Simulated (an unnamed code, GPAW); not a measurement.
## Geometry or basis: what sets the conductance of an Al chain with a Zn atom bridging one bond

How well does an Al chain with a Zn atom bridging one bond conduct once its atoms have relaxed, and how much do cheaper levels lose?

Method: unnamed-code plane waves; relaxation of the junction with the lead ends held, in the first sound run; inputs show where later runs differ, in GPAW 26.7.0 and the unnamed code.

## (1) The starting structure

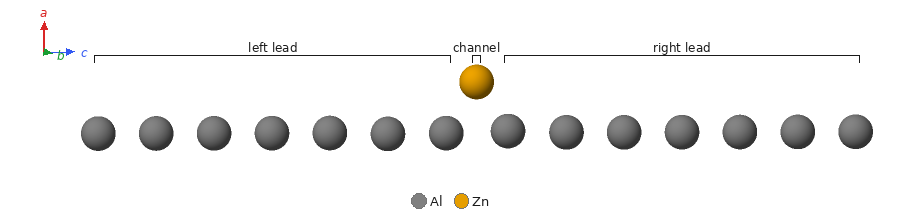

The starting structure, seen from the side, with the c axis across the page (aluminium grey, zinc orange).

The cell holds 15 atoms: 14 Al and 1 Zn. Its edges and angles: a = 9.000 Å, b = 9.000 Å, c = 33.800 Å, α = 90.0°, β = 90.0°, γ = 90.0°. Regions: left lead, 7 atoms (7 Al); channel, 1 atom (1 Zn); right lead, 7 atoms (7 Al). Vacuum lies along a and b. The structure is stacked along c, and the current runs across the ab planes.

## (2) Relaxation

Transmission follows bond lengths closely, so the atoms between the held lead ends are relaxed first, from a slightly shaken start that lets symmetry break.

Input file input.yaml:

```yaml
crystal:
  lattice:
    - [9.0, 0.0, 0.0]
    - [0.0, 9.0, 0.0]
    - [0.0, 0.0, 33.8]
  atoms:
    - { symbol: Al, position: [0.5, 0.5, 0.0355029586] }
    - { symbol: Al, position: [0.5, 0.5, 0.1065088757] }
    - { symbol: Al, position: [0.5, 0.5, 0.1775147929] }
    - { symbol: Al, position: [0.5, 0.5, 0.2485207101] }
    - { symbol: Al, position: [0.5, 0.5, 0.3195266272] }
    - { symbol: Al, position: [0.4952304233, 0.4968781743, 0.3908821938] }
    - { symbol: Al, position: [0.4982530446, 0.501752054, 0.462255021] }
    - { symbol: Zn, position: [0.7319882157, 0.5033902126, 0.4994713178] }
    - { symbol: Al, position: [0.5069802833, 0.5024289631, 0.5379831455] }
    - { symbol: Al, position: [0.500671626, 0.5007165931, 0.6097599273] }
    - { symbol: Al, position: [0.5, 0.5, 0.6804733728] }
    - { symbol: Al, position: [0.5, 0.5, 0.7514792899] }
    - { symbol: Al, position: [0.5, 0.5, 0.8224852071] }
    - { symbol: Al, position: [0.5, 0.5, 0.8934911243] }
    - { symbol: Al, position: [0.5, 0.5, 0.9644970414] }
kpoints:
  mp_grid: { grid: [1, 1, 3] }
hamiltonian:
  xc: pbe
scf:
  occupations: { method: fermi_dirac, width: 0.1 }
relax:
  f_tol: 0.03
  max_steps: 80
  constraints: [{ sites: [0, 1, 2, 3, 4, 10, 11, 12, 13, 14] }]
```

On the command line:

```bash
$ dft run input.yaml --threads 4 --pin off --max-ram 8192MiB --backend cpu --events-out ev --progress --plain --runs-dir out
```

Numbers of over 12 decimals in the logs are rounded to 6 here.

Log:

```text
Engine: dft, x86_64-unknown-linux-gnu
Pseudopotentials: kind: paw
Pseudopotential: Al, paw, valence charge 3, recommended cutoff 420 eV (normal), Al.paw
Pseudopotential: Zn, paw, valence charge 12, recommended cutoff 420 eV (normal), Zn.paw
Functional definition: PBE
  parameter kappa = 0.804
  parameter beta = 0.066725
  exchange = pbe_x(kappa = kappa, mu = beta*pi^2/3)
  correlation = pbe_c(beta = beta)
Crystal: 15 atoms, lattice volume = 2737.800 Å³
Basis set: ecut = 420 eV, 53525 PW (Γ), exchange–correlation on 128×128×480 points (8 copies of the dense FFT grid, shifted against one another)
Bands: 42, of which v1, the nominal top of the filled ones, is band 27 counted from 1 (26 counted from 0)
Symmetry: 1 space group operations
Space group: P1 (ITA 1), of the structure as read, at distance tolerance 1.4e-4 Å
k-points: 2 of 3 (time reversal used)
Non-local potential: Al, projectors of the file, l = 0: 2, l = 1: 2, l = 2: 1
Non-local potential: Zn, projectors of the file, l = 0: 2, l = 1: 2, l = 2: 3, l = 3: 1
PAW form: soft (Blöchl's): semilocal exchange-correlation on the pseudo side does not see the compensation charge
PAW one-centre angular grid: Al, 110 points (default); XC on 64 Gauss nodes
PAW one-centre angular grid: Zn, 590 points (default); XC on 64 Gauss nodes
Initial density: superposition of atomic densities (neutral atoms: chi_scale 0, normalization atom), corrected by the library's trained network
Initial wavefunctions: pseudopotential atomic-orbital guess
Functional: x = pbe(κ = 0.804, μ = 0.219515), c = pbe(β = 0.066725)
SCF iter   1: F=—  HF=-10817.108567 eV  |F-HF|=—  |Δ(HF+E_count)|=         —  Δρ=2.04e-3  dr2=2.50e-1  ethr=1.77e-3  ⟨swp⟩=10.5  Hψ=513  notcnv=0
preconditioner: auto → LDOS  [metal: Δε(μ)=0.081 eV  Ē_g=4.913 eV  σ=0.100 eV  W_gap=0.20  n_scr=122 (ndim 8)  ℏωp=5.2 eV  f_vac=0.607  D(μ)=19.25/eV (n_scr^D=68)  β→1.0]
SCF iter   2: F=—  HF=-10817.084863 eV  |F-HF|=—  |Δ(HF+E_count)|=   2.37e-2  Δρ=1.05e-3  dr2=1.24e-1  ethr=4.63e-4  ⟨swp⟩=2.0  Hψ=184  notcnv=0
SCF iter   3: F=—  HF=-10817.088148 eV  |F-HF|=—  |Δ(HF+E_count)|=   3.29e-3  Δρ=8.38e-4  dr2=2.05e-2  ethr=2.30e-4  ⟨swp⟩=2.0  Hψ=144  notcnv=0
SCF iter   4: F=—  HF=-10817.085803 eV  |F-HF|=—  |Δ(HF+E_count)|=   2.35e-3  Δρ=5.85e-4  dr2=7.21e-3  ethr=3.79e-5  ⟨swp⟩=2.0  Hψ=137  notcnv=0
SCF iter   5: F=—  HF=-10817.083582 eV  |F-HF|=—  |Δ(HF+E_count)|=   2.22e-3  Δρ=2.03e-4  dr2=1.05e-3  ethr=1.34e-5  ⟨swp⟩=2.0  Hψ=96  notcnv=0
SCF iter   6: F=—  HF=-10817.083343 eV  |F-HF|=—  |Δ(HF+E_count)|=   2.39e-4  Δρ=6.43e-5  dr2=1.14e-4  ethr=1.95e-6  ⟨swp⟩=2.0  Hψ=94  notcnv=0
SCF iter   7: F=-10817.083340 eV  HF=-10817.083343 eV  |F-HF|=2.82e-6  |Δ(HF+E_count)|=   2.25e-7  Δρ=9.05e-6  dr2=7.34e-6  ethr=4.17e-8  ⟨swp⟩=4.0  Hψ=345  notcnv=0
SCF 1 converged in 7 iterations: F = -10817.083340 eV  dr2 = 7.34e-6
  greatest PAW one-centre occupation: 0.985 electrons in one spin orbital (limit 2), on the Zn atom at site 7 (counted from 0), in its partial waves of l = 2
relax step   1: F+E_penalty+E_count = -10817.08334027 eV  Δ(F+E_penalty+E_count) = +0.000e0 eV  max|allowed force component| = 9.106e-1 eV/Å  Δτ_max = 0.0000 Å  (7 SCF iters, dr2 threshold 2.25e-5 eV, accepted)
Initial density: handed on by an earlier stage of this run
Initial wavefunctions: those handed on with the density
iter 1 solved again at ethr=9.71e-4 eV; its pass at ethr=3.10e-3 eV (dr2=5.24e-1 eV) is discarded
SCF iter   1: F=—  HF=-10817.229632 eV  |F-HF|=—  |Δ(HF+E_count)|=         —  Δρ=1.23e-3  dr2=3.90e-1  ethr=9.71e-4  ⟨swp⟩=1.0  Hψ=358  notcnv=0
eigensolver tolerance schedule: the retry pair's looser diagonalisation over-reported the residual by 0.34 of it (diagonalisation noise at 0.19 of the residual, at the tolerance the schedule requests for it); recorded, not acted on — ethr = c·dr2/N_el stays at c = 1.0e-1
preconditioner: auto → LDOS  [metal: Δε(μ)=0.048 eV  Ē_g=4.904 eV  σ=0.100 eV  W_gap=0.12  n_scr=122 (ndim 8)  ℏωp=5.2 eV  f_vac=0.594  D(μ)=19.05/eV (n_scr^D=68)  β→1.0]
SCF iter   2: F=—  HF=-10817.211517 eV  |F-HF|=—  |Δ(HF+E_count)|=   1.81e-2  Δρ=6.72e-4  dr2=3.88e-2  ethr=7.23e-4  ⟨swp⟩=2.5  Hψ=113  notcnv=0
SCF iter   3: F=—  HF=-10817.208956 eV  |F-HF|=—  |Δ(HF+E_count)|=   2.56e-3  Δρ=4.42e-4  dr2=6.41e-3  ethr=7.18e-5  ⟨swp⟩=2.0  Hψ=126  notcnv=0
SCF iter   4: F=—  HF=-10817.207641 eV  |F-HF|=—  |Δ(HF+E_count)|=   1.32e-3  Δρ=2.02e-4  dr2=1.23e-3  ethr=1.19e-5  ⟨swp⟩=2.0  Hψ=123  notcnv=0
SCF iter   5: F=—  HF=-10817.207308 eV  |F-HF|=—  |Δ(HF+E_count)|=   3.33e-4  Δρ=5.28e-5  dr2=1.78e-4  ethr=2.28e-6  ⟨swp⟩=2.0  Hψ=126  notcnv=0
SCF iter   6: F=-10817.207349 eV  HF=-10817.207363 eV  |F-HF|=1.36e-5  |Δ(HF+E_count)|=   5.49e-5  Δρ=2.15e-5  dr2=3.19e-5  ethr=9.60e-8  ⟨swp⟩=4.0  Hψ=310  notcnv=0
SCF 2 converged in 6 iterations: F = -10817.207349 eV  dr2 = 3.19e-5
relax step   2: F+E_penalty+E_count = -10817.20734920 eV  Δ(F+E_penalty+E_count) = -1.240e-1 eV  max|allowed force component| = 4.443e-1 eV/Å  Δτ_max = 0.1317 Å  (6 SCF iters, dr2 threshold 5.18e-5 eV, accepted)
iter 1 solved again at ethr=3.53e-4 eV; its pass at ethr=3.10e-3 eV (dr2=1.91e-1 eV) is discarded
SCF iter   1: F=—  HF=-10817.274700 eV  |F-HF|=—  |Δ(HF+E_count)|=         —  Δρ=1.39e-3  dr2=1.84e-1  ethr=3.53e-4  ⟨swp⟩=1.0  Hψ=391  notcnv=0
preconditioner: auto → LDOS  [metal: Δε(μ)=0.069 eV  Ē_g=4.861 eV  σ=0.100 eV  W_gap=0.17  n_scr=122 (ndim 8)  ℏωp=5.2 eV  f_vac=0.592  D(μ)=19.27/eV (n_scr^D=68)  β→1.0]
SCF iter   2: F=—  HF=-10817.257367 eV  |F-HF|=—  |Δ(HF+E_count)|=   1.73e-2  Δρ=7.21e-4  dr2=3.09e-2  ethr=3.41e-4  ⟨swp⟩=2.5  Hψ=168  notcnv=0
SCF iter   3: F=—  HF=-10817.253472 eV  |F-HF|=—  |Δ(HF+E_count)|=   3.89e-3  Δρ=2.43e-4  dr2=4.48e-3  ethr=5.73e-5  ⟨swp⟩=2.0  Hψ=142  notcnv=0
SCF iter   4: F=—  HF=-10817.253577 eV  |F-HF|=—  |Δ(HF+E_count)|=   1.05e-4  Δρ=1.22e-4  dr2=7.53e-4  ethr=8.29e-6  ⟨swp⟩=2.0  Hψ=126  notcnv=0
SCF iter   5: F=—  HF=-10817.253710 eV  |F-HF|=—  |Δ(HF+E_count)|=   1.33e-4  Δρ=1.45e-4  dr2=4.04e-4  ethr=1.39e-6  ⟨swp⟩=2.0  Hψ=132  notcnv=0
SCF iter   6: F=—  HF=-10817.253576 eV  |F-HF|=—  |Δ(HF+E_count)|=   1.35e-4  Δρ=4.78e-5  dr2=8.41e-5  ethr=7.48e-7  ⟨swp⟩=2.0  Hψ=96  notcnv=0
SCF iter   7: F=-10817.253558 eV  HF=-10817.253564 eV  |F-HF|=6.37e-6  |Δ(HF+E_count)|=   1.17e-5  Δρ=1.51e-5  dr2=9.30e-6  ethr=2.29e-8  ⟨swp⟩=4.0  Hψ=322  notcnv=0
SCF 3 converged in 7 iterations: F = -10817.253558 eV  dr2 = 9.30e-6
relax step   3: F+E_penalty+E_count = -10817.25355764 eV  Δ(F+E_penalty+E_count) = -4.621e-2 eV  max|allowed force component| = 1.139e-1 eV/Å  Δτ_max = 0.1949 Å  (7 SCF iters, dr2 threshold 1.23e-5 eV, accepted)
[... from here on, the SCF cycles and remarks between the steps are left out ...]
relax step   4: F+E_penalty+E_count = -10817.29147810 eV  Δ(F+E_penalty+E_count) = -3.792e-2 eV  max|allowed force component| = 1.098e-1 eV/Å  Δτ_max = 0.2000 Å  (9 SCF iters, accepted)
relax step   5: F+E_penalty+E_count = -10817.36824915 eV  Δ(F+E_penalty+E_count) = -7.677e-2 eV  max|allowed force component| = 1.846e-1 eV/Å  Δτ_max = 0.1943 Å  (9 SCF iters, accepted)
relax step   6: F+E_penalty+E_count = -10817.47270630 eV  Δ(F+E_penalty+E_count) = -1.045e-1 eV  max|allowed force component| = 1.082e-1 eV/Å  Δτ_max = 0.1948 Å  (6 SCF iters, dr2 threshold 3.17e-5 eV, accepted)
relax step   7: F+E_penalty+E_count = -10817.51091175 eV  Δ(F+E_penalty+E_count) = -3.821e-2 eV  max|allowed force component| = 1.091e-1 eV/Å  Δτ_max = 0.2000 Å  (7 SCF iters, dr2 threshold 4.02e-6 eV, accepted)
relax step   8: F+E_penalty+E_count = -10817.54582389 eV  Δ(F+E_penalty+E_count) = -3.491e-2 eV  max|allowed force component| = 1.219e-1 eV/Å  Δτ_max = 0.1955 Å  (7 SCF iters, dr2 threshold 4.09e-6 eV, accepted)
relax step   9: F+E_penalty+E_count = -10817.57849647 eV  Δ(F+E_penalty+E_count) = -3.267e-2 eV  max|allowed force component| = 4.675e-2 eV/Å  Δτ_max = 0.1956 Å  (6 SCF iters, dr2 threshold 1.49e-5 eV, accepted)
relax step  10: F+E_penalty+E_count = -10817.59617146 eV  Δ(F+E_penalty+E_count) = -1.767e-2 eV  max|allowed force component| = 5.325e-2 eV/Å  Δτ_max = 0.1635 Å  (10 SCF iters, accepted)
relax step  11: F+E_penalty+E_count = -10817.61133448 eV  Δ(F+E_penalty+E_count) = -1.516e-2 eV  max|allowed force component| = 9.960e-2 eV/Å  Δτ_max = 0.1947 Å  (9 SCF iters, accepted)
relax step  12: F+E_penalty+E_count = -10817.63780154 eV  Δ(F+E_penalty+E_count) = -2.647e-2 eV  max|allowed force component| = 1.496e-1 eV/Å  Δτ_max = 0.1952 Å  (6 SCF iters, dr2 threshold 9.92e-6 eV, accepted)
relax step  13: F+E_penalty+E_count = -10817.67472283 eV  Δ(F+E_penalty+E_count) = -3.692e-2 eV  max|allowed force component| = 1.732e-1 eV/Å  Δτ_max = 0.1969 Å  (6 SCF iters, dr2 threshold 2.24e-5 eV, accepted)
relax step  14: F+E_penalty+E_count = -10817.71540973 eV  Δ(F+E_penalty+E_count) = -4.069e-2 eV  max|allowed force component| = 1.273e-1 eV/Å  Δτ_max = 0.1949 Å  (6 SCF iters, dr2 threshold 3.00e-5 eV, accepted)
relax step  15: F+E_penalty+E_count = -10817.75340945 eV  Δ(F+E_penalty+E_count) = -3.800e-2 eV  max|allowed force component| = 8.145e-2 eV/Å  Δτ_max = 0.1950 Å  (7 SCF iters, dr2 threshold 8.76e-6 eV, accepted)
relax step  16: F+E_penalty+E_count = -10817.76914947 eV  Δ(F+E_penalty+E_count) = -1.574e-2 eV  max|allowed force component| = 6.665e-2 eV/Å  Δτ_max = 0.1995 Å  (7 SCF iters, dr2 threshold 2.71e-6 eV, accepted)
relax step  17: F+E_penalty+E_count = -10817.77147699 eV  Δ(F+E_penalty+E_count) = -2.328e-3 eV  max|allowed force component| = 2.870e-2 eV/Å  Δτ_max = 0.1545 Å  (7 SCF iters, dr2 threshold 1.82e-6 eV, accepted)
relax step  18: F+E_penalty+E_count = -10817.77147732 eV  Δ(F+E_penalty+E_count) = -3.267e-7 eV  max|allowed force component| = 2.872e-2 eV/Å  Δτ_max = 0.0000 Å  (4 SCF iters, accepted)
SCF iter   1: F=—  HF=-10817.772898 eV  |F-HF|=—  |Δ(HF+E_count)|=         —  Δρ=2.19e-4  dr2=4.33e-3  ethr=3.80e-5  ⟨swp⟩=2.0  Hψ=200  notcnv=0
preconditioner: auto → LDOS  [metal: Δε(μ)=0.091 eV  Ē_g=4.834 eV  σ=0.100 eV  W_gap=0.22  n_scr=122 (ndim 8)  ℏωp=5.2 eV  f_vac=0.593  D(μ)=19.06/eV (n_scr^D=68)  β→1.0]
SCF iter   2: F=—  HF=-10817.772781 eV  |F-HF|=—  |Δ(HF+E_count)|=   1.17e-4  Δρ=1.09e-4  dr2=1.09e-3  ethr=8.01e-6  ⟨swp⟩=2.0  Hψ=142  notcnv=0
SCF iter   3: F=—  HF=-10817.772808 eV  |F-HF|=—  |Δ(HF+E_count)|=   2.70e-5  Δρ=1.01e-4  dr2=2.35e-4  ethr=2.01e-6  ⟨swp⟩=2.0  Hψ=126  notcnv=0
SCF iter   4: F=—  HF=-10817.772746 eV  |F-HF|=—  |Δ(HF+E_count)|=   6.13e-5  Δρ=4.84e-5  dr2=4.68e-5  ethr=4.35e-7  ⟨swp⟩=2.0  Hψ=126  notcnv=0
SCF iter   5: F=—  HF=-10817.773054 eV  |F-HF|=—  |Δ(HF+E_count)|=   3.08e-4  Δρ=1.53e-5  dr2=7.87e-6  ethr=8.66e-8  ⟨swp⟩=2.0  Hψ=118  notcnv=0
SCF iter   6: F=—  HF=-10817.773054 eV  |F-HF|=—  |Δ(HF+E_count)|=   6.82e-8  Δρ=4.14e-6  dr2=8.78e-7  ethr=1.46e-8  ⟨swp⟩=2.0  Hψ=122  notcnv=0
SCF iter   7: F=—  HF=-10817.773054 eV  |F-HF|=—  |Δ(HF+E_count)|=   2.28e-7  Δρ=1.22e-6  dr2=1.07e-7  ethr=1.63e-9  ⟨swp⟩=2.0  Hψ=149  notcnv=0
SCF iter   8: F=-10817.773054 eV  HF=-10817.773054 eV  |F-HF|=1.24e-9  |Δ(HF+E_count)|=   1.20e-8  Δρ=3.83e-7  dr2=1.08e-8  ethr=1.85e-10  ⟨swp⟩=5.0  Hψ=274  notcnv=0
SCF 19 converged in 8 iterations: F = -10817.773054 eV  dr2 = 1.08e-8
relax step  19: F+E_penalty+E_count = -10817.77305422 eV  Δ(F+E_penalty+E_count) = -1.577e-3 eV  max|allowed force component| = 1.241e-2 eV/Å  Δτ_max = 0.0508 Å  (8 SCF iters, accepted)
SCF converged after 8 iterations
Free energy (F): -10817.773054 eV
Harris-Foulkes:  -10817.773054 eV  (|F-HF|=1.24e-9)
Internal energy: -10817.140307 eV  (E = F + TS)
E sigma→0 (E₀):  -10817.456681 eV
Entropy (-TS):   -0.632747 eV (-42.183 meV/atom)
Fermi energy:    -2.920914 eV
--- Per-component energies (eV) ---
  E_band       = -365.839794
  E_kinetic    = 394.069175
  E_local      = -5298.809578  (includes V_loc(G=0)·N_el)
  E_nonlocal   = 768.101071
  E_hartree    = 2306.706378
  E_xc         = -650.247512
  E_vxc        = -398.004179  (∫ρ·V_xc dr)
  E_paw        = -8368.580806  (= ΣΔE_a)
  E_vpaw       = -444.609030  (= ΣTr[D̂ρ^β])
  E_aug_tail   = -0.000389  (compensation charges beyond the density's cutoff)
  E_ewald      = 31.621354
  E_smearing   = -0.632747  (= −TS)
  E_closure    = 0.000000  (closes the sum)
  Σ components = -10817.773054   (vs F -10817.773054, Δ=0.00e0)
--- Forces (eV/Å), atoms counted from 1 ---
  atom   1  Al     0.00184000    -0.01707689    -0.02037371
  atom   2  Al    -0.00165795    -0.00049356    -0.01318776
  atom   3  Al     0.00075754     0.03633107     0.05873867
  atom   4  Al     0.00126908    -0.08210825    -0.15207153
  atom   5  Al    -0.00011958     0.06562076     0.96886739
  atom   6  Al    -0.00330040     0.00431967    -0.00016098
  atom   7  Al    -0.01240796     0.00508581    -0.00265864
  atom   8  Zn     0.01193583    -0.00493587     0.00275407
  atom   9  Al    -0.00165668    -0.00088118    -0.00036982
  atom  10  Al     0.00148550    -0.00077238    -0.00043414
  atom  11  Al     0.01129173    -0.10394486    -0.90927022
  atom  12  Al    -0.01226955     0.13698425     0.06119516
  atom  13  Al     0.00401282    -0.05956439    -0.02708893
  atom  14  Al     0.00054759     0.00259175     0.02262153
  atom  15  Al    -0.00174141     0.01884240     0.01143258
  max |Σ_I F_I| component: 1.34e-5 eV/Å
--- Relaxed structure (19 steps of the walk, 19 accepted, 0 SCFs on fresh bases) ---
  F+E_penalty+E_count = -10817.77305422 eV   max|allowed force component| = 1.241e-2 eV/Å
  atoms:
    - { symbol: Al, position: [0.5, 0.5, 0.0355029586] }
    - { symbol: Al, position: [0.5, 0.5, 0.1065088757] }
    - { symbol: Al, position: [0.5, 0.5, 0.1775147929] }
    - { symbol: Al, position: [0.5, 0.5, 0.2485207101] }
    - { symbol: Al, position: [0.5, 0.5, 0.3195266272] }
    - { symbol: Al, position: [0.489229, 0.471747, 0.395979] }
    - { symbol: Al, position: [0.392726, 0.590352, 0.462318] }
    - { symbol: Zn, position: [0.652143, 0.494478, 0.461806] }
    - { symbol: Al, position: [0.496573, 0.473728, 0.528780] }
    - { symbol: Al, position: [0.495417, 0.536814, 0.604680] }
    - { symbol: Al, position: [0.5, 0.5, 0.6804733728] }
    - { symbol: Al, position: [0.5, 0.5, 0.751479] }
    - { symbol: Al, position: [0.5, 0.5, 0.8224852071] }
    - { symbol: Al, position: [0.5, 0.5, 0.8934911243] }
    - { symbol: Al, position: [0.5, 0.5, 0.9644970414] }
```

Run time: 82 s. Hardware: 4 threads of Intel Xeon Platinum 8375C at 2.90GHz (Ice Lake), shared host; peak memory 2 GiB; 5.1 min of CPU time.

The steps of the relaxation:

| step | energy less that of the first step (eV) | largest force component (eV/Å) |
| --- | --- | --- |
| 1 | 0.0000 | 0.9106 |
| 2 | -0.1240 | 0.4443 |
| 3 | -0.1702 | 0.1139 |
| 4 | -0.2081 | 0.1098 |
| 5 | -0.2849 | 0.1846 |
| 6 | -0.3894 | 0.1082 |
| 7 | -0.4276 | 0.1091 |
| 8 | -0.4625 | 0.1219 |
| 9 | -0.4952 | 0.0467 |
| 10 | -0.5128 | 0.0533 |
| 11 | -0.5280 | 0.0996 |
| 12 | -0.5545 | 0.1496 |
| 13 | -0.5914 | 0.1732 |
| 14 | -0.6321 | 0.1273 |
| 15 | -0.6701 | 0.0815 |
| 16 | -0.6858 | 0.0667 |
| 17 | -0.6881 | 0.0287 |
| 18 | -0.6881 | 0.0287 |
| 19 | -0.6897 | 0.0124 |

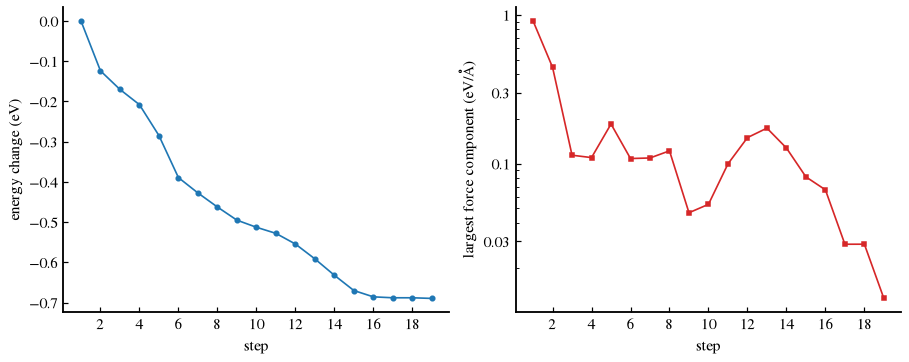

Energy and largest force along the relaxation.

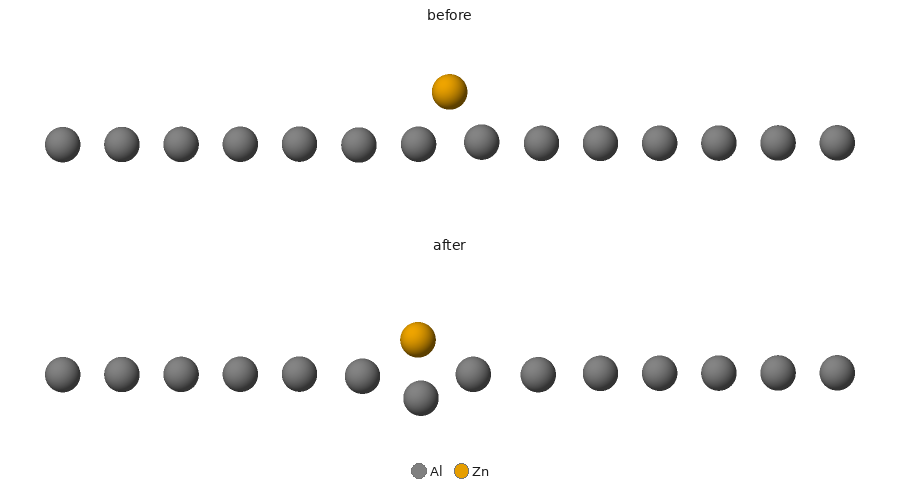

Before and after, at one scale.

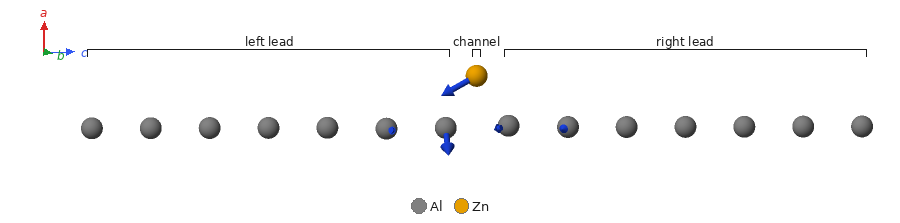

Displacements in the relaxation, scaled; the longest in the cell stands for 1.46 Å.

The atoms that moved most (Å):

| atom | dx | dy | dz | length |
| --- | --- | --- | --- | --- |
| Zn8 | -0.719 | -0.080 | -1.273 | 1.464 |
| Al7 | -0.950 | 0.797 | 0.002 | 1.240 |
| Al9 | -0.094 | -0.258 | -0.311 | 0.415 |
| Al10 | -0.047 | 0.325 | -0.172 | 0.370 |
| Al6 | -0.054 | -0.226 | 0.172 | 0.289 |

This step gave:

* free energy: -10817.7731 eV
* smearing term TS: 0.6327 eV
* symmetry operations: 1

The relaxation lowered the energy of the cell by 0.690 eV.

[end of part 1 of 4]

[Logs are printed without paths, hosts, clocks, repeated set-up lines and the standing remarks that a program may print on its own settings, such as how far it seeks lower states.]

[Hosts, paths, dates, database ids (printed as entryN), source tags and the programs' standing remarks are cut or masked in the printed files.]
